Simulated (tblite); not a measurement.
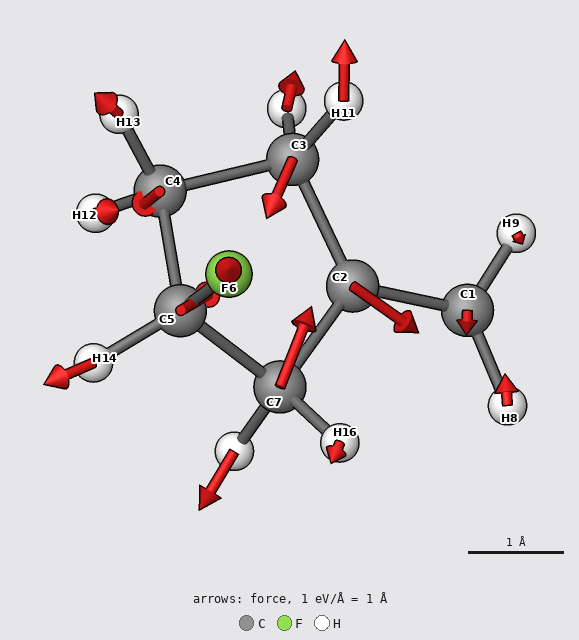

Starting geometry of C6H9F (charge −1, multiplicity 2) with the computed forces as red arrows. Style: ball-and-stick. Shown at a tilt.

Method: tblite, GFN2-xTB geometry optimisation, gas phase. 

**Is this structure relaxed? If not, where do the atoms go?**

It isn't relaxed: the largest force vector, on a C atom, is 1.03 eV/Å. The final displacements have little in common with the starting forces (cosine between the two patterns −0.11). The atom that moves furthest after the best rigid fit is the F atom (1.85 Å). By element the largest moves are F 1.85 Å, H 1.59 Å, C 0.51 Å. Among the contacts that change: C–F 1.368 → 1.416 Å, C–C 1.479 → 1.527 Å, C–C 1.497 → 1.521 Å, C–H 1.086 → 1.104 Å. Bond angles that change, for instance: H–C–H 119.7° → 111.4°, C–C–C 123.8° → 117.2°, C–C–C 112.7° → 106.8°. Among other motions, torsion angles change about C–C by about 85°, C–C by about 70°, C–C by about 65°. Over 168 geometry steps the energy falls by 10.4 kcal/mol. The run took 1.4 s on 1 thread of Intel(R) Xeon(R) Processor @ 2.70GHz, on a shared host.
